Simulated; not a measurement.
# C2H7Si···H···H···HSe: what the fields show

The calculation's input:

```
crystal:
  periodic: [false, false, false]
  atoms:
    - {symbol: Si, position_ang: [0.380602, -0.099354, -0.367748]}
    - {symbol: H, position_ang: [1.884629, 0.493595, 0.300354]}
    - {symbol: C, position_ang: [-0.366988, -1.655014, 0.322199]}
    - {symbol: C, position_ang: [-0.552092, 1.185803, -1.330644]}
    - {symbol: H, position_ang: [1.405162, -0.620332, -1.344075]}
    - {symbol: H, position_ang: [1.312100, 0.829975, 0.899960]}
    - {symbol: Se, position_ang: [-0.332520, 1.273744, 1.905376]}
    - {symbol: H, position_ang: [-1.364363, -1.468300, 0.719071]}
    - {symbol: H, position_ang: [0.254407, -2.038460, 1.135163]}
    - {symbol: H, position_ang: [-0.397005, -2.417156, -0.462521]}
    - {symbol: H, position_ang: [-0.036229, 2.147484, -1.265775]}
    - {symbol: H, position_ang: [-0.590652, 0.897361, -2.384835]}
    - {symbol: H, position_ang: [-1.559658, 1.317366, -0.935592]}
    - {symbol: H, position_ang: [-0.037393, 0.153288, 2.808966]}
basis:
  gaussian: {orbitals: def2-TZVPP}
hamiltonian: {xc: pbe0, dispersion: d4}
output: {orbitals: {seedname: orbitals}}
```

Run with:

```sh
dft run in.yaml --threads 8 --pin off --events-out ev --progress --plain --max-ram 19148MiB
```

A transition-state structure; geometry: PBE0-D4/def2-TZVP.

All numbers below come from an electronic-structure code, RKS PBE0-D4/def2-TZVPP.

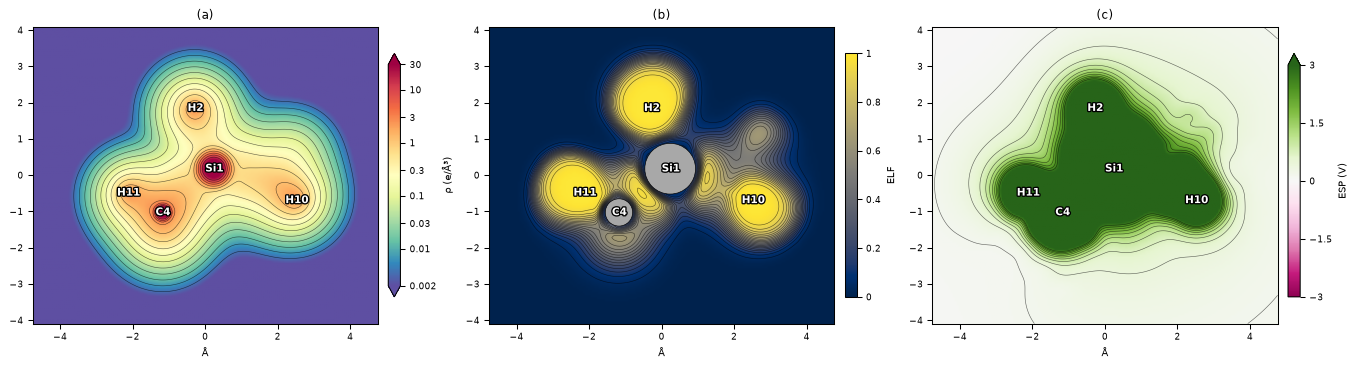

Figure 1. (a) electron density; (b) electron localisation function; (c) molecular electrostatic potential on the plane of atoms Si1, C4 and H11. Grey discs cover the atomic cores in the ELF map.

Q: Interpret the plot.

A:
- Atoms in the plane: Si, H and C.
- C–Si (1.86 Å): ρ at the midpoint is about 0.99 e/Å³; the ELF peaks at about 0.95 between the atoms, as expected for localised, covalent bonding.
- C–H (1.09 Å): ρ is about 1.9 e/Å³ halfway; the ELF climbs to about 1 towards the hydrogen, as it does in any bond to H; an ordinary covalent bond to hydrogen.
- The potential has no marked negative region in this plane.

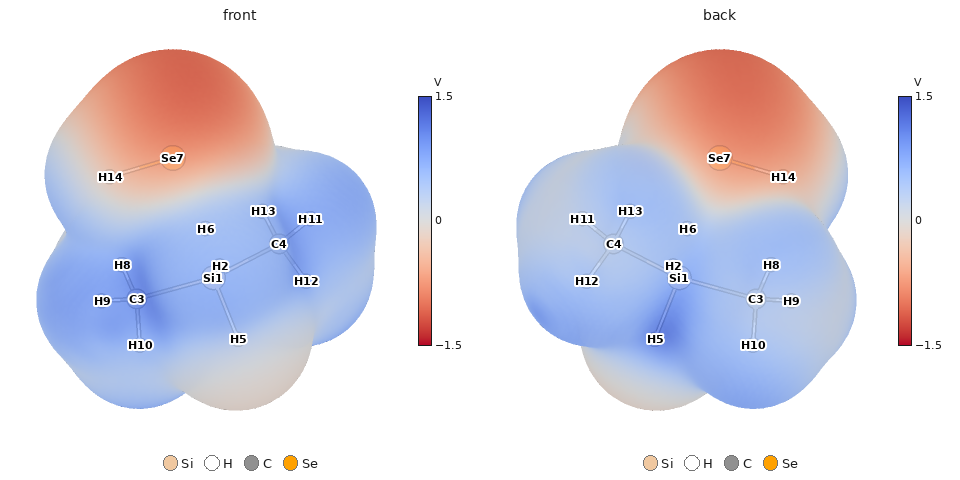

Figure 2. The electrostatic potential painted on the density surface at 0.001 e/bohr³, seen from the front and from behind; red is negative and blue positive.

Q: Describe the electrostatic potential map.

A: The most negative region (about −1.1 V) lies over Se7, the most positive (about +1.1 V) over Si1.

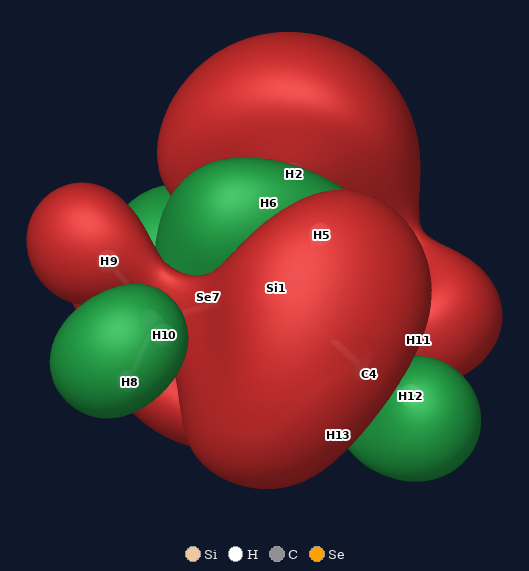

Figure 3. The LUMO at ±0.04 Å⁻³ᐟ² (green and red are the two phases), seen at an oblique angle.

Q: Describe this orbital and give its energy.

A: It lies mainly on Si1 (about 40 %), Se7 (about 15 %), H6 (about 10 %), H2 (about 10 %) and C3 (about 5 %). Its energy is −0.55 eV.

Run time: the PBE0-D4/def2-TZVPP run behind this (14 atoms in its input) needed 1.4 s of wall time on 8 threads of Intel Xeon 6975P-C. The host was shared, and the program was a development build.
